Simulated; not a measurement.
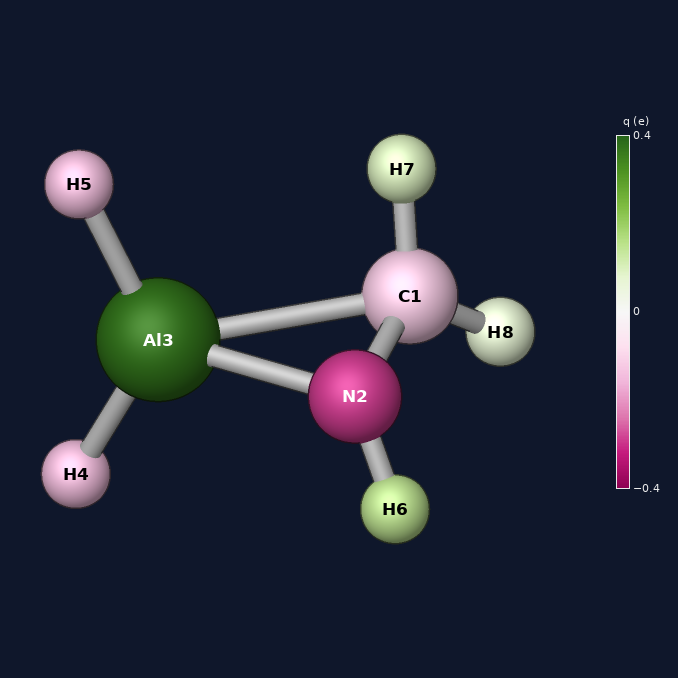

Atoms are coloured by their Mulliken charges. Charge 0, doublet. The geometry was computed by an optimisation with PBE-D4/def2-SVP. No frequency run is at hand to confirm it as a minimum. Level of theory: UKS PBE-D4/def2-SVP.

Give the Mulliken charges atom by atom.

| atom | value (e) |
| --- | --- |
| C1 | −0.12 |
| N2 | −0.29 |
| Al3 | 0.38 |
| H4 | −0.14 |
| H5 | −0.14 |
| H6 | 0.15 |
| H7 | 0.10 |
| H8 | 0.07 |

Mulliken values depend strongly on the basis set and can even reverse the polarity of a bond.

Timing: the run behind this (8 atoms in its input) took 26 s of wall time on 2 threads of Arm Neoverse V1. The host was shared, so the time is rough. The program was a development build.
